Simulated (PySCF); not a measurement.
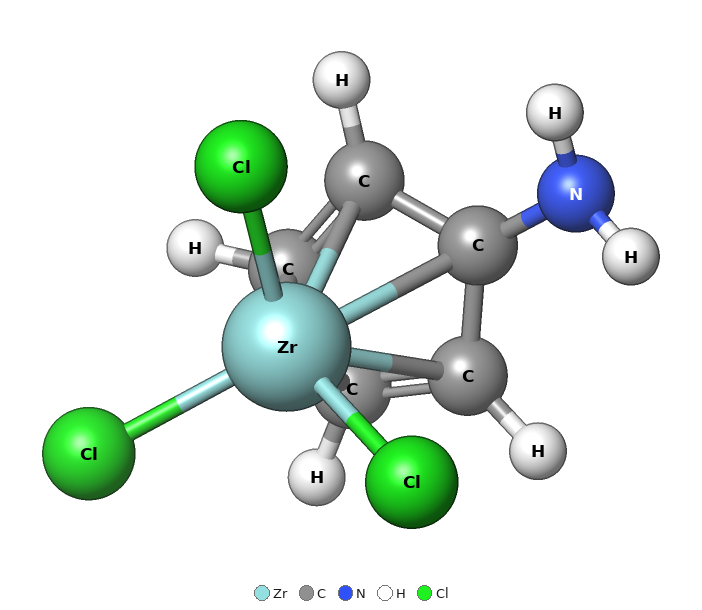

Figure drawn from computed geometries.

Ball-and-stick drawing of a structure.

The species is neutral and a spin singlet.

Count the atoms of each element.

Answer. C5H6Cl3NZr, 16 atoms: 5 carbon, 6 hydrogen, 3 chlorine, 1 nitrogen and 1 zirconium.

What is its SMILES?

Answer. N[c-]12->[Zr+]345([Cl])([Cl])([Cl])<-[cH]([cH]->3[cH]->41)[cH]->52

Count the bonded pairs by element.

Answer. 5 C–Zr, 5 C–C, 4 C–H, 3 Cl–Zr, 2 N–H, 1 C–N.

The PBE0-D3(BJ)/def2-SVP geometry optimisation behind this (16 atoms in its input) took 14 min on one thread of Arm Neoverse V1, with a peak memory of 1.1 GiB. The host was shared with other jobs.
